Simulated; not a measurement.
**Stanene monolayer in a perpendicular field**

What dipole does a perpendicular field induce in the stanene monolayer? A positive field points along +c.

Main program and level: unnamed code; plane-wave DFT, r2SCAN-D4, built-in PAW, in the first sound run; inputs show where later runs differ.

### Step 1. Set-up

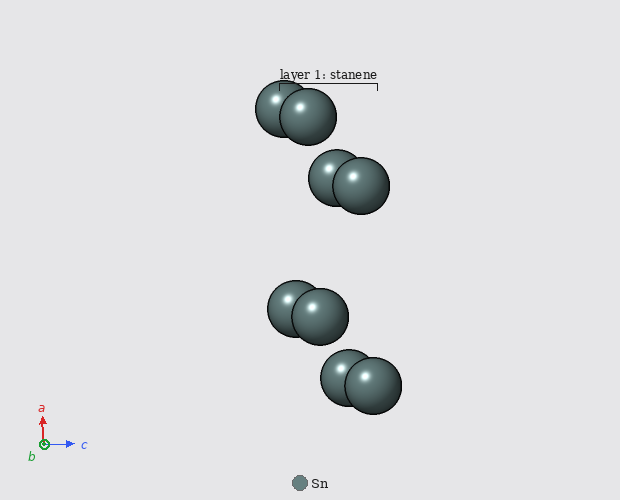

Start, viewed from the side, with the c axis across the page; tin teal. 2×2×1 cells are drawn.

The cell holds 2 atoms: 2 Sn. Its edges and angles: a = 4.670 Å, b = 4.670 Å, c = 18.850 Å, α = 90.0°, β = 90.0°, γ = 120.0°. Vacuum lies along c.

Coordinates:

```cif
data_structure
_symmetry_space_group_name_H-M 'P 1'
_symmetry_Int_Tables_number 1
_cell_length_a 4.6700
_cell_length_b 4.6700
_cell_length_c 18.8500
_cell_angle_alpha 90.000
_cell_angle_beta 90.000
_cell_angle_gamma 120.000
_cell_volume 356.02
loop_
_atom_site_label
_atom_site_type_symbol
_atom_site_fract_x
_atom_site_fract_y
_atom_site_fract_z
_atom_site_occupancy
Sn1 Sn 0.66667 0.33333 0.47745 1
Sn2 Sn 0.33333 0.66667 0.52255 1
```

### Step 2. Relaxation

The starting cell is a guess, so the in-plane lattice and the atoms are relaxed first, with the slab cut off from its images along the normal. The program lengthens the vector along the normal by itself, so c and the volume that it reports differ from the typed ones.

File input.yaml:

```yaml
crystal:
  lattice:
    - [4.67, 0.0, 0.0]
    - [-2.335, 4.0443386357, 0.0]
    - [0.0, 0.0, 18.85]
  atoms:
    - { symbol: Sn, position: [0.6666666667, 0.3333333333, 0.4774535809] }
    - { symbol: Sn, position: [0.3333333333, 0.6666666667, 0.5225464191] }
  periodic: [true, true, false]
kpoints:
  mp_grid: { grid: [12, 12, 1] }
hamiltonian:
  xc: r2scan
  dispersion: d4
scf:
  occupations: { method: fermi_dirac, width: 0.05 }
  convergence: { dr2_threshold: 1.0e-09 }
relax:
  f_tol: 0.004
  max_steps: 90
  cell: {}
output:
  write_potential: true
  write_density: true
  volumetric_format: npy
```

Launch:

```bash
$ dft run input.yaml --threads 4 --pin off --max-ram 6144MiB --backend cpu --events-out ev --progress --plain --runs-dir out
```

Numbers of over 12 decimals in the logs are rounded to 6 here.

What it wrote:

```text
Warning: crystal.periodic: the lattice vector that does not repeat stood 0.000° off the slab's normal, 18.850 Å along it as the deck builds it. The run solves the slab on a vector along the normal, 25.500 Å long, with every atom where it was (on the deck's vector they left 18.00 Å outside them, and the widest stretch free of ions among them is 0.85 Å). A fractional position that the run reports is one of the run's ce [...]
Warning: relax.cell: scf.convergence.dr2_threshold = 1e-9 eV is looser than the 1.69891057356e-10 eV advised for a relaxation that steers and ends on the stress (1e-10 eV for each atom of the cell: 2, times the square of relax.cell.stress_2d_tol = 0.05 N/m over 10.9 Å (the atoms' height at the walk's start and 5 Å past either face), 4.608e-2 GPa, over a crystal's default 0.05). What an SCF threshold leaves in a stress goes as its square root, and in the free energy as the threshold itself, and one threshold admits the most on a small cell: [figures from the program's tests cut] Set scf.convergence.dr2_threshold to 1.69891057356e-10 eV or tighter. [rest of the remark cut]
crystal.periodic: the lattice vector that does not repeat stood 0.000° off the slab's normal, 18.850 Å along it as the deck builds it. The run solves the slab on a vector along the normal, 25.500 Å long, with every atom where it was (on the deck's vector they left 18.00 Å outside them, and the widest stretch free of ions among them is 0.85 Å). A fractional position that the run reports is one of the run's cell, which [...]
Engine: dft, aarch64-unknown-linux-gnu
Pseudopotentials: kind: paw
Pseudopotential: Sn, paw, valence charge 14, recommended cutoff 500 eV (meta_gga), Sn.paw
Functional definition: r2SCAN
  parameter k0 = 0.174
  parameter k1 = 0.065
  parameter a1 = 4.9479
  exchange = r2scan_x(k0 = k0, k1 = k1, a1 = a1)
  correlation = r2scan_c
Crystal: 2 atoms, lattice volume = 481.620 Å³
Basis set: ecut = 500 eV, 12327 PW (Γ), exchange–correlation on 144×144×768 points (64 copies of the dense FFT grid, shifted against one another)
Bands: 18, of which v1, the nominal top of the filled ones, is band 14 counted from 1 (13 counted from 0)
Symmetry: 12 space group operations
Space group: P-3m1 (ITA 164), of the structure as read, at distance tolerance 7.8e-5 Å
k-points: 19 of 144
Non-local potential: Sn, projectors of the file, l = 0: 2, l = 1: 2, l = 2: 2, l = 3: 2
PAW form: soft (Blöchl's): semilocal exchange-correlation on the pseudo side does not see the compensation charge
PAW frozen core: Sn, regenerated for the run's functional (the file was generated under x = pbe(κ = 0.804, μ = 0.219515), c = pbe(β = 0.066725))
PAW one-centre angular grid: Sn, 590 points (default); XC on 249 of its mesh's 2787 points in the sphere
Initial density: superposition of atomic densities (neutral atoms: chi_scale 0, normalization atom), corrected by the library's trained network
Initial wavefunctions: pseudopotential atomic-orbital guess
Functional: x = r2scan, c = r2scan; τ floored in thin density (d = 2e-4 eV/Å³)
SCF iter   1: F=—  HF=-12076.305100 eV  |F-HF|=—  |Δ(HF+E_count)|=         —  Δρ=1.68e-3  dr2=9.75e-3  dr2_τ=3.65e-3  ethr=1.77e-3  ⟨swp⟩=10.7  Hψ=2509  notcnv=0
preconditioner: auto → LDOS  [insulator: Δε(μ)=0.411 eV  Ē_g=7.453 eV  σ=0.050 eV  W_gap=0.50  n_scr=42 (ndim 8)  ℏωp=4.8 eV  f_vac=0.788  D(μ)=0.28/eV (n_scr^D=2)  ε∞_Penn≈1.4  β→1.0]
SCF iter   2: F=—  HF=-12076.314504 eV  |F-HF|=—  |Δ(HF+E_count)|=   9.40e-3  Δρ=5.90e-4  dr2=2.77e-3  dr2_τ=3.78e-5  ethr=3.48e-5  ⟨swp⟩=4.6  Hψ=1223  notcnv=0
SCF iter   3: F=—  HF=-12076.313378 eV  |F-HF|=—  |Δ(HF+E_count)|=   1.13e-3  Δρ=2.49e-4  dr2=2.92e-4  dr2_τ=1.04e-5  ethr=9.89e-6  ⟨swp⟩=2.2  Hψ=691  notcnv=0
SCF iter   4: F=—  HF=-12076.313276 eV  |F-HF|=—  |Δ(HF+E_count)|=   1.03e-4  Δρ=4.09e-5  dr2=6.12e-6  dr2_τ=3.58e-7  ethr=1.04e-6  ⟨swp⟩=2.7  Hψ=680  notcnv=0
SCF iter   5: F=—  HF=-12076.313274 eV  |F-HF|=—  |Δ(HF+E_count)|=   1.82e-6  Δρ=1.06e-5  dr2=9.13e-7  dr2_τ=3.38e-8  ethr=2.19e-8  ⟨swp⟩=3.8  Hψ=867  notcnv=0
SCF iter   6: F=—  HF=-12076.313280 eV  |F-HF|=—  |Δ(HF+E_count)|=   6.09e-6  Δρ=1.95e-6  dr2=2.44e-8  dr2_τ=4.36e-10  ethr=3.26e-9  ⟨swp⟩=2.1  Hψ=614  notcnv=0
SCF iter   7: F=-12076.313280 eV  HF=-12076.313280 eV  |F-HF|=1.47e-9  |Δ(HF+E_count)|=   1.81e-8  Δρ=3.30e-7  dr2=5.60e-10  dr2_τ=1.23e-11  ethr=3.57e-12  ⟨swp⟩=10.8  Hψ=3309  notcnv=0
SCF 1 converged in 7 iterations: F = -12076.313280 eV  dr2 = 5.60e-10
  greatest PAW one-centre occupation: 0.990 electrons in one spin orbital (limit 2), on the Sn atom at site 1 (counted from 0), in its partial waves of l = 2
relax step   1: F+E_penalty+E_count = -12076.31327988 eV  Δ(F+E_penalty+E_count) = +0.000e0 eV  max|allowed force component| = 1.660e-1 eV/Å  Δτ_max = 0.0000 Å  P = -0.702 N/m  Ω = 481.620 Å³  fix = [c, alpha, beta]  reactions: c -0.000 N/m  (7 SCF iters, accepted)
Crystal: 2 atoms, lattice volume = 475.101 Å³
Basis set: ecut = 500 eV, 12171 PW (Γ), exchange–correlation on 144×144×768 points (64 copies of the dense FFT grid, shifted against one another)
Initial density: handed on by an earlier stage of this run
Initial wavefunctions: those handed on with the density
iter 1 solved again at ethr=1.11e-5 eV; its pass at ethr=3.10e-3 eV (dr2=3.10e-3 eV) is discarded
SCF iter   1: F=—  HF=-12076.246467 eV  |F-HF|=—  |Δ(HF+E_count)|=         —  Δρ=8.93e-4  dr2=3.15e-3  dr2_τ=5.18e-2  ethr=1.11e-5  ⟨swp⟩=3.1  Hψ=2807  notcnv=0
preconditioner: auto → LDOS  [insulator: Δε(μ)=0.443 eV  Ē_g=7.611 eV  σ=0.050 eV  W_gap=0.51  n_scr=42 (ndim 8)  ℏωp=4.8 eV  f_vac=0.791  D(μ)=0.29/eV (n_scr^D=2)  ε∞_Penn≈1.4  β→1.0]
SCF iter   2: F=—  HF=-12076.322367 eV  |F-HF|=—  |Δ(HF+E_count)|=   7.59e-2  Δρ=8.66e-4  dr2=5.50e-3  dr2_τ=1.32e-4  ethr=1.11e-5  ⟨swp⟩=3.5  Hψ=891  notcnv=0
SCF iter   3: F=—  HF=-12076.320556 eV  |F-HF|=—  |Δ(HF+E_count)|=   1.81e-3  Δρ=2.87e-4  dr2=4.95e-4  dr2_τ=1.52e-6  ethr=1.11e-5  ⟨swp⟩=2.2  Hψ=654  notcnv=0
SCF iter   4: F=—  HF=-12076.320531 eV  |F-HF|=—  |Δ(HF+E_count)|=   2.49e-5  Δρ=1.02e-4  dr2=4.71e-5  dr2_τ=7.86e-7  ethr=1.77e-6  ⟨swp⟩=2.9  Hψ=717  notcnv=0
SCF iter   5: F=—  HF=-12076.320534 eV  |F-HF|=—  |Δ(HF+E_count)|=   3.48e-6  Δρ=2.38e-5  dr2=2.68e-6  dr2_τ=2.25e-8  ethr=1.68e-7  ⟨swp⟩=2.9  Hψ=603  notcnv=0
SCF iter   6: F=—  HF=-12076.320541 eV  |F-HF|=—  |Δ(HF+E_count)|=   6.63e-6  Δρ=2.80e-6  dr2=3.60e-8  dr2_τ=7.14e-10  ethr=9.57e-9  ⟨swp⟩=2.8  Hψ=688  notcnv=0
SCF iter   7: F=—  HF=-12076.320541 eV  |F-HF|=—  |Δ(HF+E_count)|=   2.00e-9  Δρ=6.81e-7  dr2=2.22e-9  dr2_τ=4.70e-11  ethr=1.29e-10  ⟨swp⟩=3.0  Hψ=806  notcnv=0
SCF iter   8: F=-12076.320541 eV  HF=-12076.320541 eV  |F-HF|=2.87e-10  |Δ(HF+E_count)|=   3.19e-9  Δρ=1.19e-7  dr2=1.04e-10  dr2_τ=1.20e-12  ethr=3.57e-12  ⟨swp⟩=11.5  Hψ=2495  notcnv=0
SCF 2 converged in 8 iterations: F = -12076.320541 eV  dr2 = 1.04e-10
relax step   2: F+E_penalty+E_count = -12076.32054084 eV  Δ(F+E_penalty+E_count) = -7.261e-3 eV  max|allowed force component| = 1.512e-1 eV/Å  Δτ_max = 0.0486 Å  P = -0.145 N/m  Ω = 475.101 Å³  energy of the carried Pulay correction = +1.696e-5 eV  fix = [c, alpha, beta]  reactions: c -0.000 N/m  (8 SCF iters, accepted)
Crystal: 2 atoms, lattice volume = 472.235 Å³
Basis set: ecut = 500 eV, 12135 PW (Γ), exchange–correlation on 144×144×768 points (64 copies of the dense FFT grid, shifted against one another)
iter 1 solved again at ethr=5.45e-6 eV; its pass at ethr=3.10e-3 eV (dr2=1.53e-3 eV) is discarded
SCF iter   1: F=—  HF=-12076.308421 eV  |F-HF|=—  |Δ(HF+E_count)|=         —  Δρ=4.89e-4  dr2=1.40e-3  dr2_τ=1.42e-2  ethr=5.45e-6  ⟨swp⟩=3.1  Hψ=2651  notcnv=0
preconditioner: auto → LDOS  [metal: Δε(μ)=0.430 eV  Ē_g=7.637 eV  σ=0.050 eV  W_gap=0.50  n_scr=42 (ndim 8)  ℏωp=4.8 eV  f_vac=0.789  D(μ)=0.28/eV (n_scr^D=2)  β→1.0]
SCF iter   2: F=—  HF=-12076.326395 eV  |F-HF|=—  |Δ(HF+E_count)|=   1.80e-2  Δρ=4.02e-4  dr2=1.14e-3  dr2_τ=2.06e-5  ethr=4.98e-6  ⟨swp⟩=3.6  Hψ=830  notcnv=0
SCF iter   3: F=—  HF=-12076.326071 eV  |F-HF|=—  |Δ(HF+E_count)|=   3.24e-4  Δρ=1.30e-4  dr2=6.60e-5  dr2_τ=1.35e-6  ethr=4.09e-6  ⟨swp⟩=2.0  Hψ=629  notcnv=0
SCF iter   4: F=—  HF=-12076.326088 eV  |F-HF|=—  |Δ(HF+E_count)|=   1.68e-5  Δρ=4.27e-5  dr2=1.25e-5  dr2_τ=6.71e-7  ethr=2.36e-7  ⟨swp⟩=3.0  Hψ=748  notcnv=0
SCF iter   5: F=—  HF=-12076.326082 eV  |F-HF|=—  |Δ(HF+E_count)|=   5.81e-6  Δρ=1.20e-5  dr2=8.07e-7  dr2_τ=6.89e-9  ethr=4.45e-8  ⟨swp⟩=2.2  Hψ=622  notcnv=0
SCF iter   6: F=—  HF=-12076.326087 eV  |F-HF|=—  |Δ(HF+E_count)|=   4.96e-6  Δρ=2.03e-6  dr2=1.97e-8  dr2_τ=3.20e-10  ethr=2.88e-9  ⟨swp⟩=2.9  Hψ=729  notcnv=0
SCF iter   7: F=—  HF=-12076.326087 eV  |F-HF|=—  |Δ(HF+E_count)|=   1.68e-9  Δρ=9.54e-7  dr2=7.22e-9  dr2_τ=2.29e-11  ethr=7.03e-11  ⟨swp⟩=3.0  Hψ=763  notcnv=0
SCF iter   8: F=-12076.326087 eV  HF=-12076.326087 eV  |F-HF|=4.37e-11  |Δ(HF+E_count)|=  4.22e-10  Δρ=1.08e-7  dr2=4.48e-11  dr2_τ=5.36e-13  ethr=3.57e-12  ⟨swp⟩=10.0  Hψ=2833  notcnv=0
SCF 3 converged in 8 iterations: F = -12076.326087 eV  dr2 = 4.48e-11
relax step   3: F+E_penalty+E_count = -12076.32608698 eV  Δ(F+E_penalty+E_count) = -5.546e-3 eV  max|allowed force component| = 2.642e-2 eV/Å  Δτ_max = 0.0257 Å  P = -0.115 N/m  Ω = 472.235 Å³  energy of the carried Pulay correction = +2.450e-5 eV  fix = [c, alpha, beta]  reactions: c -0.000 N/m  (8 SCF iters, accepted)
[...]
relax step   4: F+E_penalty+E_count = -12076.32668110 eV  Δ(F+E_penalty+E_count) = -5.941e-4 eV  max|allowed force component| = 3.416e-3 eV/Å  Δτ_max = 0.0079 Å  P = -0.014 N/m  Ω = 469.677 Å³  energy of the carried Pulay correction = +3.126e-5 eV  fix = [c, alpha, beta]  reactions: c -0.000 N/m  (8 SCF iters, accepted)
Initial wavefunctions: pseudopotential atomic-orbital guess (no wavefunctions were taken with the density)
iter 1 solved again at ethr=1.21e-8 eV; its pass at ethr=3.10e-3 eV (dr2=3.39e-6 eV) is discarded
SCF iter   1: F=—  HF=-12076.326647 eV  |F-HF|=—  |Δ(HF+E_count)|=         —  Δρ=1.94e-6  dr2=2.44e-9  dr2_τ=1.53e-8  ethr=1.21e-8  ⟨swp⟩=7.2  Hψ=4403  notcnv=0
preconditioner: auto → LDOS  [insulator: Δε(μ)=0.428 eV  Ē_g=7.598 eV  σ=0.050 eV  W_gap=0.50  n_scr=42 (ndim 8)  ℏωp=4.8 eV  f_vac=0.789  D(μ)=0.28/eV (n_scr^D=2)  ε∞_Penn≈1.4  β→1.0]
SCF iter   2: F=—  HF=-12076.326654 eV  |F-HF|=—  |Δ(HF+E_count)|=   6.88e-6  Δρ=6.55e-7  dr2=1.18e-9  dr2_τ=4.74e-11  ethr=8.71e-12  ⟨swp⟩=4.7  Hψ=1030  notcnv=0
SCF iter   3: F=-12076.326654 eV  HF=-12076.326654 eV  |F-HF|=4.00e-11  |Δ(HF+E_count)|=  4.07e-10  Δρ=1.24e-7  dr2=6.75e-11  dr2_τ=2.30e-12  ethr=3.57e-12  ⟨swp⟩=17.3  Hψ=2990  notcnv=0
SCF 5 converged in 3 iterations: F = -12076.326654 eV  dr2 = 6.75e-11
relax step   5: F+E_penalty+E_count = -12076.32665434 eV  Δ(F+E_penalty+E_count) = +2.676e-5 eV  max|allowed force component| = 3.405e-3 eV/Å  Δτ_max = 0.0000 Å  P = -0.014 N/m  Ω = 469.677 Å³  fix = [c, alpha, beta]  reactions: c -0.000 N/m  stress off target by 1.41e-2 N/m on what of the cell is left free  SCF on the basis re-selected at this cell (its energy is not comparable with the rows above)  (3 SCF iters)
basis re-selected at this cell: Δ(F+E_penalty+E_count) = +2.676e-5 eV, ΔP = -0.000 N/m vs the last step (what re-selecting the basis moved, of the pressure what is left beyond the Pulay correction that the steps carried, after the strain that the cell walked since its last selection, with what the two solves' SCF thresholds leave and, on support functions, any second-order correction that the steps lacked; it is no m [...]
WARN: The output density's exchange-correlation potential varies sharply where the density is thin. Do not read a vacuum level from v_tot or v_xc, or from such a field of the output density. On a cell that repeats whose density bears no net charge and no dipole along the vacuum's axis use v_es (v_loc + v_h of the components); under efield.dipole_correction with no amplitude use v_es + v_field, which holds any externa [...]
SCF converged after 3 iterations
Free energy (F): -12076.326654 eV
Harris-Foulkes:  -12076.326654 eV  (|F-HF|=4.00e-11)
Internal energy: -12076.324675 eV  (E = F + TS)
E sigma→0 (E₀):  -12076.325665 eV
Entropy (-TS):   -0.001979 eV (-0.989 meV/atom)
Fermi energy:    -4.411501 eV
--- Per-component energies (eV) ---
  E_band       = -595.801095
  E_kinetic    = 371.675981
  E_local      = -23733.942913  (includes V_loc(G=0)·N_el)
  E_nonlocal   = -65.451019
  E_hartree    = 11877.124629
  E_xc         = -747.324795
  E_vxc        = -206.888131  (∫ρ·V_xc dr)
  E_paw        = -8319.376236  (= ΣΔE_a)
  E_vpaw       = -729.237439  (= ΣTr[D̂ρ^β])
  E_aug_tail   = -0.000001  (compensation charges beyond the density's cutoff)
  E_vtau       = 13.793998  (kinetic-family band-sum trace: ∫τ·v_τ [+ j·A + Jᵃ·Aᵃ] dr)
  E_ewald      = 8539.601772
  E_disp       = -0.102734  (pairwise vdW)
  E_core_change = 1.470640  (= ΣΔE_core)
  E_smearing   = -0.001979  (= −TS)
  E_closure    = -0.000000  (closes the sum)
  Σ components = -12076.326654   (vs F -12076.326654, Δ=0.00e0)
--- Forces (eV/Å), atoms counted from 1 ---
  atom   1  Sn    -0.00000000     0.00000000     0.00340497
  atom   2  Sn     0.00000000     0.00000000    -0.00340497
  max |Σ_I F_I| component: 3.47e-18 eV/Å
--- 2D stress c σ (N/m, compression-positive) ---
       -0.014069      -0.000000      -0.000000
       -0.000000      -0.014069       0.000000
       -0.000000       0.000000      -0.000000
  P = ½ c Tr σ = -0.0141 N/m
--- Band table (eV; the first three rows and the last of 19) ---
  k-point 0: bands = [... 10 lower, -14.2676, -7.5847, -4.7239, -4.7239, -3.8142, -2.0707, -0.9033, -0.9033]
  k-point 1: bands = [... 10 lower, -14.2025, -7.6583, -5.4201, -4.8624, -3.0898, -2.0739, -0.9631, -0.6626]
  k-point 2: bands = [... 10 lower, -14.0087, -8.0322, -6.0463, -5.1834, -2.5468, -2.1068, -0.6899, -0.0551]
  k-point 18: bands = [... 10 lower, -11.6650, -11.6650, -7.4542, -4.4117, -4.4117, -0.3171, 1.0702, 1.0702]
  the weakly bound empty levels are not read free of the cell's end (no_gap_told)
--- Relaxed structure (4 steps of the walk, 4 accepted, 1 SCFs on fresh bases) ---
  F+E_penalty+E_count = -12076.32665434 eV   max|allowed force component| = 3.405e-3 eV/Å   (the final SCF, on the basis selected at the relaxed cell)
  cell:  # Å, volume = 469.6770 Å³
    - [4.611734, 0.0, 0]
    - [-2.305867, 3.993879, 0]
    - [0, 0, 25.500000]
  atoms:
    - { symbol: Sn, position: [0.666667, 0.333333, 0.353527] }
    - { symbol: Sn, position: [0.333333, 0.666667, 0.385689] }
```

The job ended after 67 s (4 threads of Arm Neoverse N1, shared host; peak memory 1.8 GiB; 4.3 min of CPU time).

The steps of the relaxation:

| step | energy less that of the first step (eV) | largest force component (eV/Å) | volume (Å³) |
| --- | --- | --- | --- |
| 1 | 0.0000 | 0.1660 | 481.62 |
| 2 | -0.0073 | 0.1512 | 475.10 |
| 3 | -0.0128 | 0.0264 | 472.23 |
| 4 | -0.0134 | 0.0034 | 469.68 |
| 5* | -0.0134 | 0.0034 | 469.68 |

Relaxation steps marked * repeat the geometry before them on a plane-wave basis chosen anew for their cell, so energy and pressure can jump there.

Forces are held to the 12 operations that the run works with; a distortion that breaks them can't arise in this run.

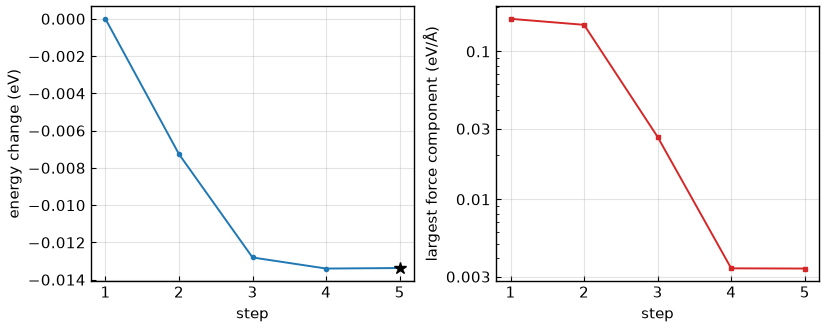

Energy and largest force along the relaxation. Stars mark steps on a basis chosen anew.

| cell as run | before | after | change |
| --- | --- | --- | --- |
| a (Å) | 4.670 | 4.612 | -1.2 % |
| b (Å) | 4.670 | 4.612 | -1.2 % |

The atoms that moved most (Å, along periodic axes as changes of fractional coordinates times the final cell, across vacuum about the mean position):

| atom | dx | dy | dz | length |
| --- | --- | --- | --- | --- |
| Sn1 | 0.000 | 0.000 | 0.015 | 0.015 |
| Sn2 | 0.000 | 0.000 | -0.015 | 0.015 |

Final coordinates:

```
Sn
1.0
     4.61173    0.00000    0.00000
    -2.30587    3.99388    0.00000
     0.00000    0.00000   25.50000
Sn
2
Cartesian
  2.3059 1.3313 9.0149
  0.0000 2.6626 9.8351
```

This step gave:

```
energy at zero smearing : -12076.3257 eV
```

The lattice constant a goes from 4.670 to 4.612 Å.

(Continued in part 2 of 3.)

[Logs are printed without paths, hosts, clocks, repeated set-up lines and the standing remarks that a program may print on its own settings, such as how far it seeks lower states.]

[Hosts, paths, dates, database ids (printed as entryN), source tags and the programs' standing remarks are cut or masked in the printed files.]

[Maps of the electrostatic potential energy from the program leave out the sawtooth potential of an applied field or a dipole correction, so their vacuum need not be flat; planar profiles and work functions include it.]
